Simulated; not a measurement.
## SiH5O3F: molecular dynamics (part 1 of 6)

SiH5O3F, computed with RKS B3LYP-D4/def2-SVP.

It belongs to a series of runs on one base structure; here: dynamics from the highest image of the converged band.

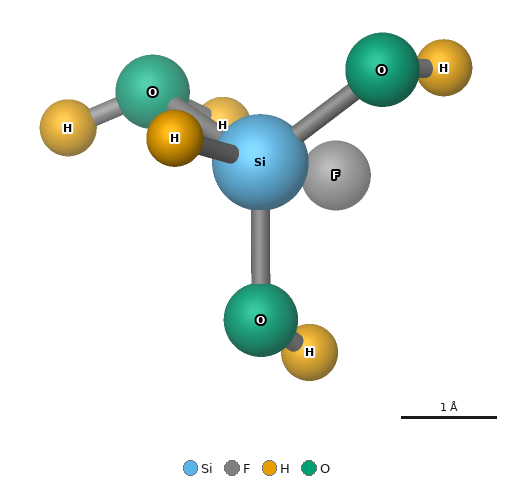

Fig. 1: The structure as given in the input (ball-and-stick view, seen at a tilt).

**Input file**
```yaml
crystal:
  periodic: [false, false, false]
  atoms:
    - { symbol: Si, position_ang: [0.026378, -0.366386, -0.31422] }
    - { symbol: F, position_ang: [-1.044133, -0.558807, 1.417922] }
    - { symbol: H, position_ang: [1.105088, -0.389026, -1.325904] }
    - { symbol: O, position_ang: [-0.320348, 1.241821, -0.204227] }
    - { symbol: H, position_ang: [-0.951963, 1.43404, 0.502901] }
    - { symbol: O, position_ang: [-0.974997, -1.551188, -0.892608] }
    - { symbol: H, position_ang: [-1.726316, -1.709824, -0.303602] }
    - { symbol: O, position_ang: [1.098616, -0.95456, 1.093067] }
    - { symbol: H, position_ang: [1.547792, -1.80519, 0.977464] }
    - { symbol: H, position_ang: [0.171684, -0.967782, 1.664008] }
basis:
  gaussian: { orbitals: def2-SVP }
hamiltonian:
  xc: b3lyp
  dispersion: d4
md:
  timestep: 0.5
  n_steps: 200
  ensemble: nve
  temperature: 300.0
  initial_velocities: maxwell_boltzmann
  seed: 3109
```

Hardware: 2 threads of Arm Neoverse V1, 24 GiB of memory available, shared host.

Command:
```bash
dft run input.yaml --threads 2 --pin off --max-ram 3072MiB --backend cpu --events-out ev --progress --plain --runs-dir out
```

**Log**
```
Engine: dft, aarch64-unknown-linux-gnu
Functional definition: B3LYP
  parameter a0 = 0.2
  parameter ax = 0.72
  parameter ac = 0.81
  exchange = (1 - a0 - ax)*slater_x + ax*b88_x + a0*exact_x
  correlation = (1 - ac)*vwn_rpa_c + ac*lyp_c
1002 factors; integrals over basis functions are off by at most 4.4e-4 eV
mean field evaluation 1: about -16800.4778 eV, gradient 8.1e1 eV
mean field evaluation 2: about -16786.6779 eV, gradient 1.2e2 eV
mean field evaluation 4: about -16811.2629 eV, gradient 4.4e0 eV
mean field evaluation 8: about -16811.2997 eV, gradient 7.9e-2 eV
mean field -16811.29970811 eV, -617.8038691648 hartree, gradient 2.2e-5 eV, S^2 0.000000; 0 other end points of the search recorded, 0 dependent functions left out
the calculation of the forces begins
reference -16811.29992616 eV, -617.8038771780 hartree; 26, 26 occupied and 73, 73 virtual orbitals, 1002 factors
md step     0: t =     0.00 fs  T =   300.0 K  F+E_penalty+E_count = -16811.58088045 eV  E_kin = 0.310224 eV  conserved = -16811.27065646 eV  (24 SCF iters)
these checks for a lower state are left out or cut short: starts, cluster_reference, orbital_swaps, neighbouring_geometries, increment
1002 factors; integrals over basis functions are off by at most 4.3e-4 eV
mean field evaluation 16: about -16811.2849 eV, gradient 1.2e0 eV
mean field -16811.29551787 eV, -617.8037151764 hartree, gradient 6.9e-6 eV, S^2 0.000000; 0 other end points of the search recorded, 0 dependent functions left out
the calculation of the forces begins
reference -16811.29573578 eV, -617.8037231846 hartree; 26, 26 occupied and 73, 73 virtual orbitals, 1002 factors
md step     1: t =     0.50 fs  T =   296.0 K  F+E_penalty+E_count = -16811.57664672 eV  E_kin = 0.306041 eV  conserved = -16811.27060590 eV  (28 SCF iters, 3 dispersion substeps)
[... from here on the SCF iterations and repeated set-up lines of each step are left out, up to the last step ...]
md step     2: t =     1.00 fs  T =   284.5 K  F+E_penalty+E_count = -16811.56469968 eV  E_kin = 0.294223 eV  conserved = -16811.27047656 eV  (28 SCF iters, 3 dispersion substeps)
md step     3: t =     1.50 fs  T =   267.6 K  F+E_penalty+E_count = -16811.54705083 eV  E_kin = 0.276748 eV  conserved = -16811.27030246 eV  (29 SCF iters, 3 dispersion substeps)
md step     4: t =     2.00 fs  T =   247.8 K  F+E_penalty+E_count = -16811.52641930 eV  E_kin = 0.256291 eV  conserved = -16811.27012828 eV  (29 SCF iters, 3 dispersion substeps)
md step     5: t =     2.50 fs  T =   227.8 K  F+E_penalty+E_count = -16811.50554273 eV  E_kin = 0.235549 eV  conserved = -16811.26999336 eV  (30 SCF iters, 3 dispersion substeps)
md step     6: t =     3.00 fs  T =   209.5 K  F+E_penalty+E_count = -16811.48657477 eV  E_kin = 0.216658 eV  conserved = -16811.26991684 eV  (29 SCF iters, 3 dispersion substeps)
md step     7: t =     3.50 fs  T =   194.2 K  F+E_penalty+E_count = -16811.47076672 eV  E_kin = 0.200868 eV  conserved = -16811.26989882 eV  (29 SCF iters, 3 dispersion substeps)
md step     8: t =     4.00 fs  T =   182.3 K  F+E_penalty+E_count = -16811.45846152 eV  E_kin = 0.188537 eV  conserved = -16811.26992425 eV  (29 SCF iters, 3 dispersion substeps)
md step     9: t =     4.50 fs  T =   173.4 K  F+E_penalty+E_count = -16811.44931225 eV  E_kin = 0.179338 eV  conserved = -16811.26997383 eV  (29 SCF iters, 3 dispersion substeps)
md step    10: t =     5.00 fs  T =   166.8 K  F+E_penalty+E_count = -16811.44256819 eV  E_kin = 0.172536 eV  conserved = -16811.27003205 eV  (29 SCF iters, 3 dispersion substeps)
md step    11: t =     5.50 fs  T =   161.7 K  F+E_penalty+E_count = -16811.43730648 eV  E_kin = 0.167217 eV  conserved = -16811.27008986 eV  (29 SCF iters, 3 dispersion substeps)
md step    12: t =     6.00 fs  T =   157.1 K  F+E_penalty+E_count = -16811.43256488 eV  E_kin = 0.162420 eV  conserved = -16811.27014535 eV  (26 SCF iters, 3 dispersion substeps)
md step    13: t =     6.50 fs  T =   152.0 K  F+E_penalty+E_count = -16811.42739212 eV  E_kin = 0.157196 eV  conserved = -16811.27019587 eV  (26 SCF iters, 3 dispersion substeps)
md step    14: t =     7.00 fs  T =   145.7 K  F+E_penalty+E_count = -16811.42089350 eV  E_kin = 0.150657 eV  conserved = -16811.27023647 eV  (26 SCF iters, 3 dispersion substeps)
md step    15: t =     7.50 fs  T =   137.4 K  F+E_penalty+E_count = -16811.41232533 eV  E_kin = 0.142068 eV  conserved = -16811.27025719 eV  (25 SCF iters, 3 dispersion substeps)
md step    16: t =     8.00 fs  T =   126.7 K  F+E_penalty+E_count = -16811.40126547 eV  E_kin = 0.131020 eV  conserved = -16811.27024539 eV  (26 SCF iters, 3 dispersion substeps)
md step    17: t =     8.50 fs  T =   113.8 K  F+E_penalty+E_count = -16811.38782047 eV  E_kin = 0.117629 eV  conserved = -16811.27019132 eV  (26 SCF iters, 3 dispersion substeps)
md step    18: t =     9.00 fs  T =    99.3 K  F+E_penalty+E_count = -16811.37277803 eV  E_kin = 0.102682 eV  conserved = -16811.27009572 eV  (26 SCF iters, 3 dispersion substeps)
md step    19: t =     9.50 fs  T =    84.7 K  F+E_penalty+E_count = -16811.35759323 eV  E_kin = 0.087619 eV  conserved = -16811.26997393 eV  (26 SCF iters, 3 dispersion substeps)
md step    20: t =    10.00 fs  T =    71.8 K  F+E_penalty+E_count = -16811.34414154 eV  E_kin = 0.074287 eV  conserved = -16811.26985446 eV  (26 SCF iters, 3 dispersion substeps)
md step    21: t =    10.50 fs  T =    62.4 K  F+E_penalty+E_count = -16811.33426970 eV  E_kin = 0.064500 eV  conserved = -16811.26976961 eV  (26 SCF iters, 3 dispersion substeps)
md step    22: t =    11.00 fs  T =    57.6 K  F+E_penalty+E_count = -16811.32929353 eV  E_kin = 0.059552 eV  conserved = -16811.26974165 eV  (26 SCF iters, 3 dispersion substeps)
md step    23: t =    11.50 fs  T =    57.9 K  F+E_penalty+E_count = -16811.32965132 eV  E_kin = 0.059878 eV  conserved = -16811.26977285 eV  (26 SCF iters, 3 dispersion substeps)
md step    24: t =    12.00 fs  T =    62.9 K  F+E_penalty+E_count = -16811.33486301 eV  E_kin = 0.065017 eV  conserved = -16811.26984618 eV  (26 SCF iters, 3 dispersion substeps)
md step    25: t =    12.50 fs  T =    71.4 K  F+E_penalty+E_count = -16811.34378947 eV  E_kin = 0.073855 eV  conserved = -16811.26993485 eV  (27 SCF iters, 3 dispersion substeps)
md step    26: t =    13.00 fs  T =    82.2 K  F+E_penalty+E_count = -16811.35504204 eV  E_kin = 0.085026 eV  conserved = -16811.27001566 eV  (26 SCF iters, 3 dispersion substeps)
md step    27: t =    13.50 fs  T =    94.1 K  F+E_penalty+E_count = -16811.36734329 eV  E_kin = 0.097266 eV  conserved = -16811.27007714 eV  (26 SCF iters, 3 dispersion substeps)
md step    28: t =    14.00 fs  T =   106.0 K  F+E_penalty+E_count = -16811.37971079 eV  E_kin = 0.109591 eV  conserved = -16811.27012004 eV  (26 SCF iters, 3 dispersion substeps)
md step    29: t =    14.50 fs  T =   117.3 K  F+E_penalty+E_count = -16811.39145171 eV  E_kin = 0.121300 eV  conserved = -16811.27015197 eV  (26 SCF iters, 3 dispersion substeps)
md step    30: t =    15.00 fs  T =   127.5 K  F+E_penalty+E_count = -16811.40204602 eV  E_kin = 0.131865 eV  conserved = -16811.27018104 eV  (26 SCF iters, 3 dispersion substeps)
md step    31: t =    15.50 fs  T =   136.2 K  F+E_penalty+E_count = -16811.41102189 eV  E_kin = 0.140812 eV  conserved = -16811.27021020 eV  (26 SCF iters, 3 dispersion substeps)
md step    32: t =    16.00 fs  T =   142.8 K  F+E_penalty+E_count = -16811.41790828 eV  E_kin = 0.147672 eV  conserved = -16811.27023588 eV  (26 SCF iters, 3 dispersion substeps)
md step    33: t =    16.50 fs  T =   147.0 K  F+E_penalty+E_count = -16811.42229528 eV  E_kin = 0.152047 eV  conserved = -16811.27024841 eV  (26 SCF iters, 3 dispersion substeps)
md step    34: t =    17.00 fs  T =   148.7 K  F+E_penalty+E_count = -16811.42398446 eV  E_kin = 0.153747 eV  conserved = -16811.27023756 eV  (26 SCF iters, 3 dispersion substeps)
md step    35: t =    17.50 fs  T =   147.9 K  F+E_penalty+E_count = -16811.42315546 eV  E_kin = 0.152960 eV  conserved = -16811.27019569 eV  (26 SCF iters, 3 dispersion substeps)
md step    36: t =    18.00 fs  T =   145.4 K  F+E_penalty+E_count = -16811.42046718 eV  E_kin = 0.150340 eV  conserved = -16811.27012672 eV  (26 SCF iters, 3 dispersion substeps)
md step    37: t =    18.50 fs  T =   142.1 K  F+E_penalty+E_count = -16811.41700069 eV  E_kin = 0.146955 eV  conserved = -16811.27004550 eV  (26 SCF iters, 3 dispersion substeps)
md step    38: t =    19.00 fs  T =   139.3 K  F+E_penalty+E_count = -16811.41402753 eV  E_kin = 0.144053 eV  conserved = -16811.26997453 eV  (25 SCF iters, 3 dispersion substeps)
md step    39: t =    19.50 fs  T =   138.0 K  F+E_penalty+E_count = -16811.41266183 eV  E_kin = 0.142727 eV  conserved = -16811.26993494 eV  (25 SCF iters, 3 dispersion substeps)
md step    40: t =    20.00 fs  T =   138.9 K  F+E_penalty+E_count = -16811.41353607 eV  E_kin = 0.143600 eV  conserved = -16811.26993641 eV  (26 SCF iters, 3 dispersion substeps)
md step    41: t =    20.50 fs  T =   141.8 K  F+E_penalty+E_count = -16811.41665046 eV  E_kin = 0.146678 eV  conserved = -16811.26997234 eV  (26 SCF iters, 3 dispersion substeps)
md step    42: t =    21.00 fs  T =   146.5 K  F+E_penalty+E_count = -16811.42146740 eV  E_kin = 0.151442 eV  conserved = -16811.27002567 eV  (26 SCF iters, 3 dispersion substeps)
md step    43: t =    21.50 fs  T =   151.9 K  F+E_penalty+E_count = -16811.42718499 eV  E_kin = 0.157109 eV  conserved = -16811.27007551 eV  (26 SCF iters, 3 dispersion substeps)
md step    44: t =    22.00 fs  T =   157.6 K  F+E_penalty+E_count = -16811.43305347 eV  E_kin = 0.162946 eV  conserved = -16811.27010775 eV  (26 SCF iters, 3 dispersion substeps)
md step    45: t =    22.50 fs  T =   162.9 K  F+E_penalty+E_count = -16811.43859020 eV  E_kin = 0.168471 eV  conserved = -16811.27011912 eV  (25 SCF iters, 3 dispersion substeps)
md step    46: t =    23.00 fs  T =   167.8 K  F+E_penalty+E_count = -16811.44363228 eV  E_kin = 0.173517 eV  conserved = -16811.27011481 eV  (26 SCF iters, 3 dispersion substeps)
md step    47: t =    23.50 fs  T =   172.3 K  F+E_penalty+E_count = -16811.44825397 eV  E_kin = 0.178150 eV  conserved = -16811.27010420 eV  (26 SCF iters, 3 dispersion substeps)
md step    48: t =    24.00 fs  T =   176.5 K  F+E_penalty+E_count = -16811.45262069 eV  E_kin = 0.182525 eV  conserved = -16811.27009544 eV  (26 SCF iters, 3 dispersion substeps)
md step    49: t =    24.50 fs  T =   180.6 K  F+E_penalty+E_count = -16811.45685861 eV  E_kin = 0.186766 eV  conserved = -16811.27009265 eV  (26 SCF iters, 3 dispersion substeps)
md step    50: t =    25.00 fs  T =   184.6 K  F+E_penalty+E_count = -16811.46099140 eV  E_kin = 0.190897 eV  conserved = -16811.27009450 eV  (26 SCF iters, 3 dispersion substeps)
md step    51: t =    25.50 fs  T =   188.4 K  F+E_penalty+E_count = -16811.46496368 eV  E_kin = 0.194868 eV  conserved = -16811.27009545 eV  (26 SCF iters, 3 dispersion substeps)
md step    52: t =    26.00 fs  T =   192.1 K  F+E_penalty+E_count = -16811.46873288 eV  E_kin = 0.198644 eV  conserved = -16811.27008856 eV  (26 SCF iters, 3 dispersion substeps)
md step    53: t =    26.50 fs  T =   195.6 K  F+E_penalty+E_count = -16811.47238077 eV  E_kin = 0.202311 eV  conserved = -16811.27006957 eV  (26 SCF iters, 3 dispersion substeps)
md step    54: t =    27.00 fs  T =   199.3 K  F+E_penalty+E_count = -16811.47617688 eV  E_kin = 0.206136 eV  conserved = -16811.27004075 eV  (26 SCF iters, 3 dispersion substeps)
md step    55: t =    27.50 fs  T =   203.6 K  F+E_penalty+E_count = -16811.48053764 eV  E_kin = 0.210524 eV  conserved = -16811.27001323 eV  (25 SCF iters, 3 dispersion substeps)
md step    56: t =    28.00 fs  T =   208.8 K  F+E_penalty+E_count = -16811.48586694 eV  E_kin = 0.215867 eV  conserved = -16811.26999981 eV  (26 SCF iters, 3 dispersion substeps)
md step    57: t =    28.50 fs  T =   215.0 K  F+E_penalty+E_count = -16811.49235358 eV  E_kin = 0.222344 eV  conserved = -16811.27000998 eV  (25 SCF iters, 3 dispersion substeps)
md step    58: t =    29.00 fs  T =   222.2 K  F+E_penalty+E_count = -16811.49983306 eV  E_kin = 0.229790 eV  conserved = -16811.27004284 eV  (26 SCF iters, 3 dispersion substeps)
md step    59: t =    29.50 fs  T =   229.9 K  F+E_penalty+E_count = -16811.50781004 eV  E_kin = 0.237723 eV  conserved = -16811.27008673 eV  (25 SCF iters, 3 dispersion substeps)
md step    60: t =    30.00 fs  T =   237.4 K  F+E_penalty+E_count = -16811.51564058 eV  E_kin = 0.245513 eV  conserved = -16811.27012716 eV  (25 SCF iters, 3 dispersion substeps)
md step    61: t =    30.50 fs  T =   244.3 K  F+E_penalty+E_count = -16811.52276730 eV  E_kin = 0.252614 eV  conserved = -16811.27015309 eV  (25 SCF iters, 3 dispersion substeps)
md step    62: t =    31.00 fs  T =   250.2 K  F+E_penalty+E_count = -16811.52888550 eV  E_kin = 0.258722 eV  conserved = -16811.27016369 eV  (24 SCF iters, 3 dispersion substeps)
md step    63: t =    31.50 fs  T =   255.1 K  F+E_penalty+E_count = -16811.53396526 eV  E_kin = 0.263800 eV  conserved = -16811.27016511 eV  (24 SCF iters, 3 dispersion substeps)
md step    64: t =    32.00 fs  T =   259.2 K  F+E_penalty+E_count = -16811.53816432 eV  E_kin = 0.268003 eV  conserved = -16811.27016160 eV  (25 SCF iters, 3 dispersion substeps)
md step    65: t =    32.50 fs  T =   262.6 K  F+E_penalty+E_count = -16811.54173751 eV  E_kin = 0.271584 eV  conserved = -16811.27015314 eV  (25 SCF iters, 3 dispersion substeps)
md step    66: t =    33.00 fs  T =   265.8 K  F+E_penalty+E_count = -16811.54502289 eV  E_kin = 0.274891 eV  conserved = -16811.27013208 eV  (25 SCF iters, 3 dispersion substeps)
md step    67: t =    33.50 fs  T =   269.3 K  F+E_penalty+E_count = -16811.54852929 eV  E_kin = 0.278439 eV  conserved = -16811.27009009 eV  (25 SCF iters, 3 dispersion substeps)
md step    68: t =    34.00 fs  T =   273.7 K  F+E_penalty+E_count = -16811.55303320 eV  E_kin = 0.283005 eV  conserved = -16811.27002810 eV  (25 SCF iters, 3 dispersion substeps)
md step    69: t =    34.50 fs  T =   280.0 K  F+E_penalty+E_count = -16811.55953966 eV  E_kin = 0.289575 eV  conserved = -16811.26996421 eV  (25 SCF iters, 3 dispersion substeps)
md step    70: t =    35.00 fs  T =   289.2 K  F+E_penalty+E_count = -16811.56900724 eV  E_kin = 0.299079 eV  conserved = -16811.26992805 eV  (24 SCF iters, 3 dispersion substeps)
md step    71: t =    35.50 fs  T =   301.7 K  F+E_penalty+E_count = -16811.58191161 eV  E_kin = 0.311964 eV  conserved = -16811.26994717 eV  (25 SCF iters, 3 dispersion substeps)
md step    72: t =    36.00 fs  T =   317.0 K  F+E_penalty+E_count = -16811.59786988 eV  E_kin = 0.327844 eV  conserved = -16811.27002631 eV  (25 SCF iters, 3 dispersion substeps)
md step    73: t =    36.50 fs  T =   334.0 K  F+E_penalty+E_count = -16811.61557832 eV  E_kin = 0.345433 eV  conserved = -16811.27014570 eV  (25 SCF iters, 3 dispersion substeps)
md step    74: t =    37.00 fs  T =   350.9 K  F+E_penalty+E_count = -16811.63311735 eV  E_kin = 0.362847 eV  conserved = -16811.27027041 eV  (25 SCF iters, 3 dispersion substeps)
md step    75: t =    37.50 fs  T =   365.7 K  F+E_penalty+E_count = -16811.64848785 eV  E_kin = 0.378123 eV  conserved = -16811.27036486 eV  (25 SCF iters, 3 dispersion substeps)
md step    76: t =    38.00 fs  T =   376.9 K  F+E_penalty+E_count = -16811.66016636 eV  E_kin = 0.389763 eV  conserved = -16811.27040331 eV  (25 SCF iters, 3 dispersion substeps)
md step    77: t =    38.50 fs  T =   384.1 K  F+E_penalty+E_count = -16811.66751854 eV  E_kin = 0.397144 eV  conserved = -16811.27037469 eV  (25 SCF iters, 3 dispersion substeps)
md step    78: t =    39.00 fs  T =   387.5 K  F+E_penalty+E_count = -16811.67098380 eV  E_kin = 0.400700 eV  conserved = -16811.27028425 eV  (25 SCF iters, 3 dispersion substeps)
md step    79: t =    39.50 fs  T =   388.6 K  F+E_penalty+E_count = -16811.67199445 eV  E_kin = 0.401841 eV  conserved = -16811.27015303 eV  (26 SCF iters, 3 dispersion substeps)
md step    80: t =    40.00 fs  T =   389.4 K  F+E_penalty+E_count = -16811.67264427 eV  E_kin = 0.402633 eV  conserved = -16811.27001163 eV  (25 SCF iters, 3 dispersion substeps)
md step    81: t =    40.50 fs  T =   391.9 K  F+E_penalty+E_count = -16811.67519880 eV  E_kin = 0.405307 eV  conserved = -16811.26989199 eV  (24 SCF iters, 3 dispersion substeps)
md step    82: t =    41.00 fs  T =   398.2 K  F+E_penalty+E_count = -16811.68158824 eV  E_kin = 0.411771 eV  conserved = -16811.26981703 eV  (25 SCF iters, 3 dispersion substeps)
md step    83: t =    41.50 fs  T =   409.3 K  F+E_penalty+E_count = -16811.69303191 eV  E_kin = 0.423237 eV  conserved = -16811.26979534 eV  (25 SCF iters, 3 dispersion substeps)
md step    84: t =    42.00 fs  T =   425.6 K  F+E_penalty+E_count = -16811.70988414 eV  E_kin = 0.440062 eV  conserved = -16811.26982198 eV  (25 SCF iters, 3 dispersion substeps)
md step    85: t =    42.50 fs  T =   446.6 K  F+E_penalty+E_count = -16811.73170642 eV  E_kin = 0.461824 eV  conserved = -16811.26988261 eV  (25 SCF iters, 3 dispersion substeps)
md step    86: t =    43.00 fs  T =   471.5 K  F+E_penalty+E_count = -16811.75749689 eV  E_kin = 0.487537 eV  conserved = -16811.26996012 eV  (24 SCF iters, 3 dispersion substeps)
md step    87: t =    43.50 fs  T =   498.9 K  F+E_penalty+E_count = -16811.78596268 eV  E_kin = 0.515918 eV  conserved = -16811.27004460 eV  (25 SCF iters, 3 dispersion substeps)
md step    88: t =    44.00 fs  T =   527.6 K  F+E_penalty+E_count = -16811.81570426 eV  E_kin = 0.545567 eV  conserved = -16811.27013696 eV  (25 SCF iters, 3 dispersion substeps)
md step    89: t =    44.50 fs  T =   556.0 K  F+E_penalty+E_count = -16811.84523986 eV  E_kin = 0.574992 eV  conserved = -16811.27024824 eV  (25 SCF iters, 3 dispersion substeps)
md step    90: t =    45.00 fs  T =   582.7 K  F+E_penalty+E_count = -16811.87289383 eV  E_kin = 0.602508 eV  conserved = -16811.27038622 eV  (25 SCF iters, 3 dispersion substeps)
md step    91: t =    45.50 fs  T =   605.6 K  F+E_penalty+E_count = -16811.89674033 eV  E_kin = 0.626206 eV  conserved = -16811.27053397 eV  (25 SCF iters, 3 dispersion substeps)
md step    92: t =    46.00 fs  T =   623.1 K  F+E_penalty+E_count = -16811.91492018 eV  E_kin = 0.644290 eV  conserved = -16811.27063030 eV  (25 SCF iters, 3 dispersion substeps)
md step    93: t =    46.50 fs  T =   634.4 K  F+E_penalty+E_count = -16811.92657880 eV  E_kin = 0.656000 eV  conserved = -16811.27057908 eV  (25 SCF iters, 3 dispersion substeps)
md step    94: t =    47.00 fs  T =   641.0 K  F+E_penalty+E_count = -16811.93320573 eV  E_kin = 0.662886 eV  conserved = -16811.27031999 eV  (25 SCF iters, 3 dispersion substeps)
md step    95: t =    47.50 fs  T =   647.4 K  F+E_penalty+E_count = -16811.93935114 eV  E_kin = 0.669428 eV  conserved = -16811.26992339 eV  (25 SCF iters, 3 dispersion substeps)
md step    96: t =    48.00 fs  T =   659.3 K  F+E_penalty+E_count = -16811.95138598 eV  E_kin = 0.681774 eV  conserved = -16811.26961203 eV  (25 SCF iters, 3 dispersion substeps)
md step    97: t =    48.50 fs  T =   681.3 K  F+E_penalty+E_count = -16811.97413788 eV  E_kin = 0.704520 eV  conserved = -16811.26961767 eV  (25 SCF iters, 3 dispersion substeps)
md step    98: t =    49.00 fs  T =   713.2 K  F+E_penalty+E_count = -16812.00752848 eV  E_kin = 0.737554 eV  conserved = -16811.26997407 eV  (25 SCF iters, 3 dispersion substeps)
md step    99: t =    49.50 fs  T =   750.1 K  F+E_penalty+E_count = -16812.04610551 eV  E_kin = 0.775626 eV  conserved = -16811.27047960 eV  (24 SCF iters, 3 dispersion substeps)
md step   100: t =    50.00 fs  T =   784.4 K  F+E_penalty+E_count = -16812.08198257 eV  E_kin = 0.811106 eV  conserved = -16811.27087703 eV  (26 SCF iters, 3 dispersion substeps)
md step   101: t =    50.50 fs  T =   810.1 K  F+E_penalty+E_count = -16812.10872284 eV  E_kin = 0.837697 eV  conserved = -16811.27102583 eV  (25 SCF iters, 3 dispersion substeps)
md step   102: t =    51.00 fs  T =   824.5 K  F+E_penalty+E_count = -16812.12358307 eV  E_kin = 0.852646 eV  conserved = -16811.27093718 eV  (25 SCF iters, 3 dispersion substeps)
md step   103: t =    51.50 fs  T =   828.6 K  F+E_penalty+E_count = -16812.12753404 eV  E_kin = 0.856838 eV  conserved = -16811.27069638 eV  (25 SCF iters, 3 dispersion substeps)
md step   104: t =    52.00 fs  T =   825.5 K  F+E_penalty+E_count = -16812.12405445 eV  E_kin = 0.853662 eV  conserved = -16811.27039274 eV  (25 SCF iters, 3 dispersion substeps)
```

The B3LYP-D4/def2-SVP dynamics run behind this (10 atoms in its input) took 7.1 min of wall time on 2 threads of Arm Neoverse V1. The machine was shared, so the time is rough. The program was a development build.
